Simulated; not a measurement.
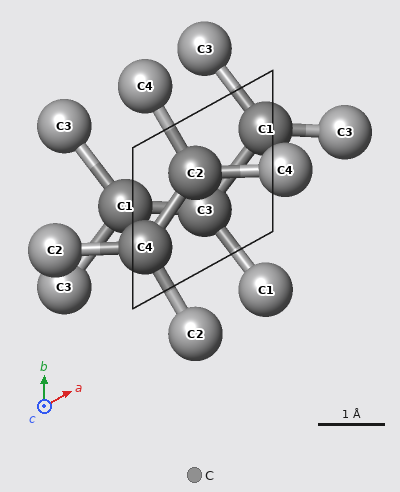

**Figure 1.** The input geometry (ball-and-stick view of the cell of the calculation, set on other vectors, along the c axis; neighbours outside the cell are drawn fainter; atoms are numbered from 1 in the order of the input). Near neighbours in the crystal (not all of them lie inside the picture): C has 3 C at 1.23 to 1.58 Å.

Geometry relaxation of C (part 1 of 2)

The run: geometry relaxation of C (P1, 4 atoms in the cell). Method and program: DFT PBE, scalar-relativistic, plane waves, PAW, no spin polarisation.

The structure was made by a generator, so it may or may not be a known phase. Figures and captions count atoms from 1; the log counts them from 0 in places.

Log:
```
Engine: dft, aarch64-unknown-linux-gnu
Pseudopotentials: kind: paw
Pseudopotential: C, paw, valence charge 4, recommended cutoff 420 eV (normal), C.paw
Functional definition: PBE
  parameter kappa = 0.804
  parameter beta = 0.06672455060314922
  exchange = pbe_x(kappa = kappa, mu = beta*pi^2/3)
  correlation = pbe_c(beta = beta)
Crystal: 4 atoms, lattice volume = 45.057 Å³
Basis set: ecut = 420 eV, 855 PW (Γ), exchange–correlation on 36×36×120 points (8 copies of the dense FFT grid, shifted against one another)
Bands: 12, of which v1, the nominal top of the filled ones, is band 8 counted from 1 (7 counted from 0)
Symmetry: 1 space group operations
Space group: P1 (ITA 1), of the structure as read, at distance tolerance 3.6e-5 Å
k-points: 40 of 72 (time reversal used)
Non-local potential: C, projectors of the file, l = 0: 2, l = 1: 2, l = 2: 1
PAW form: soft (Blöchl's): semilocal exchange-correlation on the pseudo side does not see the compensation charge
PAW one-centre angular grid: C, 110 points (default); XC on 64 Gauss nodes
Initial density: superposition of atomic densities (neutral atoms: chi_scale 0, normalization atom), corrected by the library's trained network
Initial wavefunctions: pseudopotential atomic-orbital guess
Functional: x = pbe(κ = 0.804, μ = 0.2195149727645171), c = pbe(β = 0.06672455060314922)
SCF iter   1: F=—  HF=-1001.816622 eV  |F-HF|=—  |Δ(HF+E_count)|=         —  Δρ=6.82e-3  dr2=1.30e-2  ethr=1.77e-3  ⟨swp⟩=5.5  Hψ=2796  notcnv=0
preconditioner: auto → none  [insulator: Δε(μ)=1.366 eV  Ē_g=14.715 eV  σ=0.100 eV  W_gap=1.00  n_scr=6 (ndim 8)  ℏωp=22.1 eV  f_vac=0.223  D(μ)=0.00/eV (n_scr^D=0)  ε∞_Penn≈3.3]
SCF iter   2: F=—  HF=-1001.816555 eV  |F-HF|=—  |Δ(HF+E_count)|=   6.69e-5  Δρ=2.95e-3  dr2=1.84e-3  ethr=8.12e-5  ⟨swp⟩=2.6  Hψ=1125  notcnv=0  defer=1
SCF iter   3: F=—  HF=-1001.817384 eV  |F-HF|=—  |Δ(HF+E_count)|=   8.29e-4  Δρ=4.35e-4  dr2=3.25e-5  ethr=1.15e-5  ⟨swp⟩=2.6  Hψ=834  notcnv=0  defer=1
SCF iter   4: F=—  HF=-1001.817424 eV  |F-HF|=—  |Δ(HF+E_count)|=   3.95e-5  Δρ=1.74e-4  dr2=1.45e-5  ethr=2.03e-7  ⟨swp⟩=2.0  Hψ=792  notcnv=0  defer=1
SCF iter   5: F=—  HF=-1001.817421 eV  |F-HF|=—  |Δ(HF+E_count)|=   3.05e-6  Δρ=3.73e-5  dr2=8.47e-7  ethr=9.09e-8  ⟨swp⟩=2.0  Hψ=748  notcnv=0  defer=1
SCF iter   6: F=-1001.817421 eV  HF=-1001.817421 eV  |F-HF|=1.11e-8  |Δ(HF+E_count)|=   5.27e-8  Δρ=1.35e-5  dr2=7.73e-8  ethr=6.25e-10  ⟨swp⟩=6.3  Hψ=2455  notcnv=0
SCF 1 converged in 6 iterations: F = -1001.817421 eV  dr2 = 7.73e-8
  greatest PAW one-centre occupation: 0.688 electrons in one spin orbital (limit 2), on the C atom at site 0 (counted from 0), in its partial waves of l = 0
relax step   1: F+E_penalty+E_count = -1001.81742064 eV  Δ(F+E_penalty+E_count) = +0.000e0 eV  max|allowed force component| = 1.150e1 eV/Å  Δτ_max = 0.0000 Å  P = +7.633 GPa  Ω = 45.057 Å³  (6 SCF iters, dr2 threshold 1.00e-7 eV, accepted)
Crystal: 4 atoms, lattice volume = 46.301 Å³
Basis set: ecut = 420 eV, 905 PW (Γ), exchange–correlation on 36×36×120 points (8 copies of the dense FFT grid, shifted against one another)
Initial density: handed on by an earlier stage of this run
Initial wavefunctions: those handed on with the density
iter 1 solved again at ethr=2.24e-3 eV; its pass at ethr=3.10e-3 eV (dr2=3.59e-1 eV) is discarded
SCF iter   1: F=—  HF=-1003.435418 eV  |F-HF|=—  |Δ(HF+E_count)|=         —  Δρ=3.37e-2  dr2=3.59e-1  ethr=2.24e-3  ⟨swp⟩=1.0  Hψ=4130  notcnv=0
preconditioner: auto → none  [insulator: Δε(μ)=0.944 eV  Ē_g=14.762 eV  σ=0.100 eV  W_gap=1.00  n_scr=6 (ndim 8)  ℏωp=21.8 eV  f_vac=0.242  D(μ)=0.00/eV (n_scr^D=0)  ε∞_Penn≈3.2]
SCF iter   2: F=—  HF=-1003.322820 eV  |F-HF|=—  |Δ(HF+E_count)|=   1.13e-1  Δρ=1.22e-2  dr2=6.57e-2  ethr=2.24e-3  ⟨swp⟩=2.3  Hψ=968  notcnv=0
SCF iter   3: F=—  HF=-1003.309796 eV  |F-HF|=—  |Δ(HF+E_count)|=   1.30e-2  Δρ=5.87e-3  dr2=1.68e-2  ethr=4.10e-4  ⟨swp⟩=2.2  Hψ=994  notcnv=0
SCF iter   4: F=—  HF=-1003.306047 eV  |F-HF|=—  |Δ(HF+E_count)|=   3.75e-3  Δρ=1.43e-3  dr2=2.60e-4  ethr=1.05e-4  ⟨swp⟩=2.0  Hψ=702  notcnv=0
SCF iter   5: F=—  HF=-1003.306181 eV  |F-HF|=—  |Δ(HF+E_count)|=   1.34e-4  Δρ=3.91e-4  dr2=6.15e-5  ethr=1.62e-6  ⟨swp⟩=2.0  Hψ=801  notcnv=0
SCF iter   6: F=—  HF=-1003.306167 eV  |F-HF|=—  |Δ(HF+E_count)|=   1.38e-5  Δρ=7.62e-5  dr2=1.37e-6  ethr=3.84e-7  ⟨swp⟩=2.1  Hψ=739  notcnv=0
SCF iter   7: F=-1003.306168 eV  HF=-1003.306168 eV  |F-HF|=3.36e-8  |Δ(HF+E_count)|=   5.07e-7  Δρ=1.77e-5  dr2=1.07e-7  ethr=2.50e-9  ⟨swp⟩=7.0  Hψ=2553  notcnv=0
SCF 2 converged in 7 iterations: F = -1003.306168 eV  dr2 = 1.07e-7
[... from here on the iterations of each SCF are left out, up to the last one ...]
relax step   2: F+E_penalty+E_count = -1003.30616785 eV  Δ(F+E_penalty+E_count) = -1.489e0 eV  max|allowed force component| = 4.730e0 eV/Å  Δτ_max = 0.1823 Å  P = -6.499 GPa  Ω = 46.301 Å³  energy of the carried Pulay correction = -3.811e-3 eV  (7 SCF iters, dr2 threshold 4.00e-7 eV, accepted)
Crystal: 4 atoms, lattice volume = 44.594 Å³
Basis set: ecut = 420 eV, 847 PW (Γ), exchange–correlation on 36×36×120 points (8 copies of the dense FFT grid, shifted against one another)
preconditioner: auto → none  [insulator: Δε(μ)=0.498 eV  Ē_g=15.293 eV  σ=0.100 eV  W_gap=1.00  n_scr=6 (ndim 8)  ℏωp=22.2 eV  f_vac=0.193  D(μ)=0.00/eV (n_scr^D=0)  ε∞_Penn≈3.1]
SCF 3 converged in 8 iterations: F = -1003.572797 eV  dr2 = 2.47e-8
relax step   3: F+E_penalty+E_count = -1003.57279748 eV  Δ(F+E_penalty+E_count) = -2.666e-1 eV  max|allowed force component| = 2.710e0 eV/Å  Δτ_max = 0.1318 Å  P = -1.327 GPa  Ω = 44.594 Å³  energy of the carried Pulay correction = +1.446e-3 eV  (8 SCF iters, dr2 threshold 4.00e-7 eV, accepted)
Crystal: 4 atoms, lattice volume = 44.304 Å³
Basis set: ecut = 420 eV, 839 PW (Γ), exchange–correlation on 36×36×120 points (8 copies of the dense FFT grid, shifted against one another)
preconditioner: auto → LDOS  [metal: Δε(μ)=0.016 eV  Ē_g=15.347 eV  σ=0.100 eV  W_gap=0.09  n_scr=6 (ndim 8)  ℏωp=22.3 eV  f_vac=0.229  D(μ)=1.18/eV (n_scr^D=4)  β→1.0]
SCF 4 converged in 6 iterations: F = -1003.676173 eV  dr2 = 1.04e-7
relax step   4: F+E_penalty+E_count = -1003.67617254 eV  Δ(F+E_penalty+E_count) = -1.034e-1 eV  max|allowed force component| = 2.216e-1 eV/Å  Δτ_max = 0.0884 Å  P = +0.818 GPa  Ω = 44.304 Å³  energy of the carried Pulay correction = +2.358e-3 eV  (6 SCF iters, dr2 threshold 4.00e-7 eV, accepted)
Crystal: 4 atoms, lattice volume = 44.447 Å³
Basis set: ecut = 420 eV, 837 PW (Γ), exchange–correlation on 36×36×120 points (8 copies of the dense FFT grid, shifted against one another)
preconditioner: auto → LDOS  [metal: Δε(μ)=0.049 eV  Ē_g=15.295 eV  σ=0.100 eV  W_gap=0.27  n_scr=6 (ndim 8)  ℏωp=22.3 eV  f_vac=0.227  D(μ)=1.06/eV (n_scr^D=4)  β→1.0]
SCF 5 converged in 4 iterations: F = -1003.677071 eV  dr2 = 2.11e-7
relax step   5: F+E_penalty+E_count = -1003.67707063 eV  Δ(F+E_penalty+E_count) = -8.981e-4 eV  max|allowed force component| = 1.908e-1 eV/Å  Δτ_max = 0.0040 Å  P = +0.542 GPa  Ω = 44.447 Å³  energy of the carried Pulay correction = +1.907e-3 eV  (4 SCF iters, dr2 threshold 4.00e-7 eV, accepted)
Crystal: 4 atoms, lattice volume = 44.779 Å³
Basis set: ecut = 420 eV, 841 PW (Γ), exchange–correlation on 36×36×120 points (8 copies of the dense FFT grid, shifted against one another)
preconditioner: auto → LDOS  [metal: Δε(μ)=0.087 eV  Ē_g=15.277 eV  σ=0.100 eV  W_gap=0.46  n_scr=6 (ndim 8)  ℏωp=22.2 eV  f_vac=0.232  D(μ)=1.20/eV (n_scr^D=4)  β→1.0]
SCF 6 converged in 5 iterations: F = -1003.679188 eV  dr2 = 1.87e-7
relax step   6: F+E_penalty+E_count = -1003.67918843 eV  Δ(F+E_penalty+E_count) = -2.118e-3 eV  max|allowed force component| = 1.479e-1 eV/Å  Δτ_max = 0.0441 Å  P = +0.212 GPa  Ω = 44.779 Å³  energy of the carried Pulay correction = +8.650e-4 eV  (5 SCF iters, dr2 threshold 4.00e-7 eV, accepted)
Crystal: 4 atoms, lattice volume = 44.895 Å³
Basis set: ecut = 420 eV, 843 PW (Γ), exchange–correlation on 36×36×120 points (8 copies of the dense FFT grid, shifted against one another)
preconditioner: auto → LDOS  [insulator: Δε(μ)=0.096 eV  Ē_g=15.268 eV  σ=0.100 eV  W_gap=0.50  n_scr=6 (ndim 8)  ℏωp=22.2 eV  f_vac=0.231  D(μ)=1.13/eV (n_scr^D=4)  ε∞_Penn≈3.1  β→1.0]
SCF 7 converged in 5 iterations: F = -1003.679726 eV  dr2 = 1.82e-8
relax step   7: F+E_penalty+E_count = -1003.67972625 eV  Δ(F+E_penalty+E_count) = -5.378e-4 eV  max|allowed force component| = 2.003e-2 eV/Å  Δτ_max = 0.0176 Å  P = -0.286 GPa  Ω = 44.895 Å³  energy of the carried Pulay correction = +5.040e-4 eV  (5 SCF iters, dr2 threshold 4.00e-7 eV, accepted)
Crystal: 4 atoms, lattice volume = 44.751 Å³
preconditioner: auto → LDOS  [insulator: Δε(μ)=0.099 eV  Ē_g=15.295 eV  σ=0.100 eV  W_gap=0.52  n_scr=6 (ndim 8)  ℏωp=22.2 eV  f_vac=0.228  D(μ)=1.09/eV (n_scr^D=4)  ε∞_Penn≈3.1  β→1.0]
SCF 8 converged in 5 iterations: F = -1003.680400 eV  dr2 = 9.09e-9
relax step   8: F+E_penalty+E_count = -1003.68040005 eV  Δ(F+E_penalty+E_count) = -6.738e-4 eV  max|allowed force component| = 8.097e-3 eV/Å  Δτ_max = 0.0103 Å  P = -0.050 GPa  Ω = 44.751 Å³  energy of the carried Pulay correction = +9.537e-4 eV  (5 SCF iters, dr2 threshold 4.00e-7 eV, accepted)
Crystal: 4 atoms, lattice volume = 44.317 Å³
preconditioner: auto → LDOS  [insulator: Δε(μ)=0.137 eV  Ē_g=15.343 eV  σ=0.100 eV  W_gap=0.67  n_scr=6 (ndim 8)  ℏωp=22.3 eV  f_vac=0.197  D(μ)=0.80/eV (n_scr^D=4)  ε∞_Penn≈3.1  β→1.0]
SCF 9 converged in 8 iterations: F = -1003.682337 eV  dr2 = 1.39e-11
relax step   9: F+E_penalty+E_count = -1003.68233739 eV  Δ(F+E_penalty+E_count) = -1.937e-3 eV  max|allowed force component| = 7.286e-2 eV/Å  Δτ_max = 0.0592 Å  P = +0.286 GPa  Ω = 44.317 Å³  energy of the carried Pulay correction = +2.316e-3 eV  (8 SCF iters, accepted)
Crystal: 4 atoms, lattice volume = 43.241 Å³
Basis set: ecut = 420 eV, 813 PW (Γ), exchange–correlation on 36×36×120 points (8 copies of the dense FFT grid, shifted against one another)
preconditioner: auto → none  [insulator: Δε(μ)=0.423 eV  Ē_g=15.492 eV  σ=0.100 eV  W_gap=1.00  n_scr=6 (ndim 8)  ℏωp=22.6 eV  f_vac=0.203  D(μ)=0.01/eV (n_scr^D=0)  ε∞_Penn≈3.1]
SCF 10 converged in 8 iterations: F = -1003.682343 eV  dr2 = 1.91e-7
relax step  10: F+E_penalty+E_count = -1003.68234330 eV  Δ(F+E_penalty+E_count) = -5.909e-6 eV  max|allowed force component| = 1.152e-1 eV/Å  Δτ_max = 0.1624 Å  P = +0.977 GPa  Ω = 43.241 Å³  energy of the carried Pulay correction = +5.757e-3 eV  (8 SCF iters, dr2 threshold 4.00e-7 eV, rejected (line search))
Crystal: 4 atoms, lattice volume = 44.183 Å³
Basis set: ecut = 420 eV, 835 PW (Γ), exchange–correlation on 36×36×120 points (8 copies of the dense FFT grid, shifted against one another)
preconditioner: auto → LDOS  [insulator: Δε(μ)=0.155 eV  Ē_g=15.317 eV  σ=0.100 eV  W_gap=0.73  n_scr=6 (ndim 8)  ℏωp=22.3 eV  f_vac=0.232  D(μ)=0.73/eV (n_scr^D=4)  ε∞_Penn≈3.1  β→1.0]
SCF 11 converged in 8 iterations: F = -1003.683321 eV  dr2 = 9.45e-10
relax step  11: F+E_penalty+E_count = -1003.68332056 eV  Δ(F+E_penalty+E_count) = -9.832e-4 eV  max|allowed force component| = 9.724e-2 eV/Å  Δτ_max = 0.0262 Å  P = +0.276 GPa  Ω = 44.183 Å³  energy of the carried Pulay correction = +2.742e-3 eV  (8 SCF iters, accepted)
Crystal: 4 atoms, lattice volume = 44.026 Å³
Basis set: ecut = 420 eV, 829 PW (Γ), exchange–correlation on 36×36×120 points (8 copies of the dense FFT grid, shifted against one another)
preconditioner: auto → LDOS  [insulator: Δε(μ)=0.218 eV  Ē_g=15.344 eV  σ=0.100 eV  W_gap=0.88  n_scr=6 (ndim 8)  ℏωp=22.4 eV  f_vac=0.192  D(μ)=0.42/eV (n_scr^D=2)  ε∞_Penn≈3.1  β→1.0]
SCF 12 converged in 6 iterations: F = -1003.684727 eV  dr2 = 4.66e-8
relax step  12: F+E_penalty+E_count = -1003.68472722 eV  Δ(F+E_penalty+E_count) = -1.407e-3 eV  max|allowed force component| = 8.965e-2 eV/Å  Δτ_max = 0.0405 Å  P = +0.354 GPa  Ω = 44.026 Å³  energy of the carried Pulay correction = +3.239e-3 eV  (6 SCF iters, dr2 threshold 4.00e-7 eV, accepted)
Crystal: 4 atoms, lattice volume = 43.849 Å³
Basis set: ecut = 420 eV, 823 PW (Γ), exchange–correlation on 36×36×120 points (8 copies of the dense FFT grid, shifted against one another)
preconditioner: auto → LDOS  [insulator: Δε(μ)=0.286 eV  Ē_g=15.356 eV  σ=0.100 eV  W_gap=0.96  n_scr=6 (ndim 8)  ℏωp=22.4 eV  f_vac=0.189  D(μ)=0.19/eV (n_scr^D=2)  ε∞_Penn≈3.1  β→1.0]
SCF 13 converged in 6 iterations: F = -1003.686233 eV  dr2 = 2.81e-7
relax step  13: F+E_penalty+E_count = -1003.68623251 eV  Δ(F+E_penalty+E_count) = -1.505e-3 eV  max|allowed force component| = 7.095e-2 eV/Å  Δτ_max = 0.0483 Å  P = +0.376 GPa  Ω = 43.849 Å³  energy of the carried Pulay correction = +3.804e-3 eV  (6 SCF iters, dr2 threshold 4.00e-7 eV, accepted)
Crystal: 4 atoms, lattice volume = 43.497 Å³
Basis set: ecut = 420 eV, 815 PW (Γ), exchange–correlation on 36×36×120 points (8 copies of the dense FFT grid, shifted against one another)
preconditioner: auto → none  [insulator: Δε(μ)=0.437 eV  Ē_g=15.399 eV  σ=0.100 eV  W_gap=1.00  n_scr=6 (ndim 8)  ℏωp=22.5 eV  f_vac=0.196  D(μ)=0.01/eV (n_scr^D=0)  ε∞_Penn≈3.1]
SCF 14 converged in 8 iterations: F = -1003.686862 eV  dr2 = 1.78e-7
relax step  14: F+E_penalty+E_count = -1003.68686202 eV  Δ(F+E_penalty+E_count) = -6.295e-4 eV  max|allowed force component| = 1.091e-1 eV/Å  Δτ_max = 0.1852 Å  P = +0.268 GPa  Ω = 43.497 Å³  energy of the carried Pulay correction = +4.933e-3 eV  (8 SCF iters, dr2 threshold 4.00e-7 eV, rejected (line search))
Crystal: 4 atoms, lattice volume = 43.911 Å³
Basis set: ecut = 420 eV, 825 PW (Γ), exchange–correlation on 36×36×120 points (8 copies of the dense FFT grid, shifted against one another)
preconditioner: auto → none  [insulator: Δε(μ)=0.340 eV  Ē_g=15.330 eV  σ=0.100 eV  W_gap=0.98  n_scr=6 (ndim 8)  ℏωp=22.4 eV  f_vac=0.198  D(μ)=0.08/eV (n_scr^D=0)  ε∞_Penn≈3.1]
SCF 15 converged in 10 iterations: F = -1003.687418 eV  dr2 = 9.96e-11
relax step  15: F+E_penalty+E_count = -1003.68741805 eV  Δ(F+E_penalty+E_count) = -1.186e-3 eV  max|allowed force component| = 2.092e-2 eV/Å  Δτ_max = 0.0907 Å  P = +0.149 GPa  Ω = 43.911 Å³  energy of the carried Pulay correction = +3.608e-3 eV  (10 SCF iters, accepted)
Crystal: 4 atoms, lattice volume = 44.073 Å³
preconditioner: auto → none  [insulator: Δε(μ)=0.360 eV  Ē_g=15.333 eV  σ=0.100 eV  W_gap=0.99  n_scr=6 (ndim 8)  ℏωp=22.4 eV  f_vac=0.198  D(μ)=0.05/eV (n_scr^D=0)  ε∞_Penn≈3.1]
SCF 16 converged in 9 iterations: F = -1003.687709 eV  dr2 = 2.62e-8
relax step  16: F+E_penalty+E_count = -1003.68770858 eV  Δ(F+E_penalty+E_count) = -2.905e-4 eV  max|allowed force component| = 3.374e-2 eV/Å  Δτ_max = 0.0980 Å  P = +0.108 GPa  Ω = 44.073 Å³  energy of the carried Pulay correction = +3.090e-3 eV  (9 SCF iters, dr2 threshold 1.94e-7 eV, accepted)
Crystal: 4 atoms, lattice volume = 44.368 Å³
preconditioner: auto → none  [insulator: Δε(μ)=0.360 eV  Ē_g=15.308 eV  σ=0.100 eV  W_gap=0.99  n_scr=6 (ndim 8)  ℏωp=22.3 eV  f_vac=0.207  D(μ)=0.05/eV (n_scr^D=0)  ε∞_Penn≈3.1]
SCF 17 converged in 8 iterations: F = -1003.687256 eV  dr2 = 5.80e-8
relax step  17: F+E_penalty+E_count = -1003.68725597 eV  Δ(F+E_penalty+E_count) = +4.526e-4 eV  max|allowed force component| = 2.876e-2 eV/Å  Δτ_max = 0.0885 Å  P = -0.190 GPa  Ω = 44.368 Å³  energy of the carried Pulay correction = +2.157e-3 eV  (8 SCF iters, dr2 threshold 1.78e-7 eV, accepted)
Crystal: 4 atoms, lattice volume = 44.602 Å³
preconditioner: auto → none  [insulator: Δε(μ)=0.351 eV  Ē_g=15.309 eV  σ=0.100 eV  W_gap=0.99  n_scr=6 (ndim 8)  ℏωp=22.2 eV  f_vac=0.211  D(μ)=0.06/eV (n_scr^D=0)  ε∞_Penn≈3.1]
SCF 18 converged in 8 iterations: F = -1003.686844 eV  dr2 = 4.08e-8
relax step  18: F+E_penalty+E_count = -1003.68684355 eV  Δ(F+E_penalty+E_count) = +4.124e-4 eV  max|allowed force component| = 2.789e-2 eV/Å  Δτ_max = 0.0742 Å  P = -0.056 GPa  Ω = 44.602 Å³  energy of the carried Pulay correction = +1.421e-3 eV  (8 SCF iters, dr2 threshold 3.91e-7 eV, accepted)
Crystal: 4 atoms, lattice volume = 44.788 Å³
Basis set: ecut = 420 eV, 845 PW (Γ), exchange–correlation on 36×36×120 points (8 copies of the dense FFT grid, shifted against one another)
preconditioner: auto → none  [insulator: Δε(μ)=0.355 eV  Ē_g=15.305 eV  σ=0.100 eV  W_gap=0.99  n_scr=6 (ndim 8)  ℏωp=22.2 eV  f_vac=0.213  D(μ)=0.06/eV (n_scr^D=0)  ε∞_Penn≈3.1]
SCF 19 converged in 8 iterations: F = -1003.686481 eV  dr2 = 4.33e-8
relax step  19: F+E_penalty+E_count = -1003.68648060 eV  Δ(F+E_penalty+E_count) = +3.630e-4 eV  max|allowed force component| = 1.465e-2 eV/Å  Δτ_max = 0.0450 Å  P = -0.041 GPa  Ω = 44.788 Å³  energy of the carried Pulay correction = +8.369e-4 eV  (8 SCF iters, dr2 threshold 4.86e-8 eV, accepted)
Initial wavefunctions: pseudopotential atomic-orbital guess (no wavefunctions were taken with the density)
iter 1 solved again at ethr=7.15e-8 eV; its pass at ethr=3.10e-3 eV (dr2=1.14e-5 eV) is discarded
SCF iter   1: F=—  HF=-1003.686267 eV  |F-HF|=—  |Δ(HF+E_count)|=         —  Δρ=9.43e-5  dr2=4.43e-7  ethr=7.15e-8  ⟨swp⟩=3.6  Hψ=4365  notcnv=0
preconditioner: auto → none  [insulator: Δε(μ)=0.354 eV  Ē_g=15.312 eV  σ=0.100 eV  W_gap=0.99  n_scr=6 (ndim 8)  ℏωp=22.2 eV  f_vac=0.212  D(μ)=0.06/eV (n_scr^D=0)  ε∞_Penn≈3.1]
SCF iter   2: F=—  HF=-1003.686256 eV  |F-HF|=—  |Δ(HF+E_count)|=   1.06e-5  Δρ=4.83e-5  dr2=1.26e-7  ethr=2.77e-9  ⟨swp⟩=2.0  Hψ=803  notcnv=0
SCF iter   3: F=—  HF=-1003.686257 eV  |F-HF|=—  |Δ(HF+E_count)|=   9.11e-7  Δρ=2.24e-5  dr2=3.64e-7  ethr=7.86e-10  ⟨swp⟩=2.0  Hψ=800  notcnv=0  recentre
SCF iter   4: F=—  HF=-1003.686257 eV  |F-HF|=—  |Δ(HF+E_count)|=   1.01e-7  Δρ=2.14e-5  dr2=1.29e-6  ethr=7.86e-10  ⟨swp⟩=2.7  Hψ=784  notcnv=0
SCF iter   5: F=-1003.686257 eV  HF=-1003.686257 eV  |F-HF|=3.48e-10  |Δ(HF+E_count)|=   8.71e-8  Δρ=1.56e-6  dr2=4.77e-10  ethr=6.25e-12  ⟨swp⟩=4.3  Hψ=2141  notcnv=0
SCF 20 converged in 5 iterations: F = -1003.686257 eV  dr2 = 4.77e-10
relax step  20: F+E_penalty+E_count = -1003.68625708 eV  Δ(F+E_penalty+E_count) = +2.235e-4 eV  max|allowed force component| = 1.347e-2 eV/Å  Δτ_max = 0.0000 Å  P = -0.113 GPa  Ω = 44.788 Å³  stress off target by 1.64e-1 GPa  SCF on the basis re-selected at this cell (its energy is not comparable with the rows above)  (5 SCF iters)
```

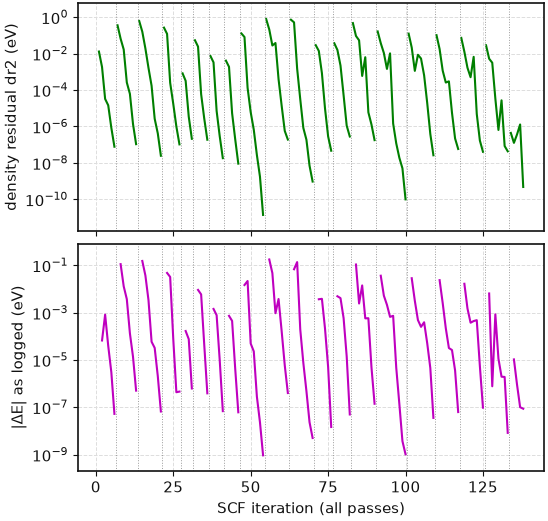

**Figure 2.** Convergence of the self-consistent field: density residual dr2 and size of the energy change against the SCF iteration. The dotted lines part the SCF passes of the relaxation: geometry steps, rejected trials and re-solves on a re-selected basis. The 20 passes take 4 to 10 iterations each, 138 in all.

The PBE cell relaxation behind this (4 atoms in its input) needed 47 s of wall time on one thread of Arm Neoverse V2, with a peak memory of 0.3 GiB. Command: `dft run input.yaml --threads 1 --pin off --max-ram 2560MiB --backend cpu --events-out ev --progress --plain --runs-dir out`. The host was shared, so the time is rough. The program was a development build.
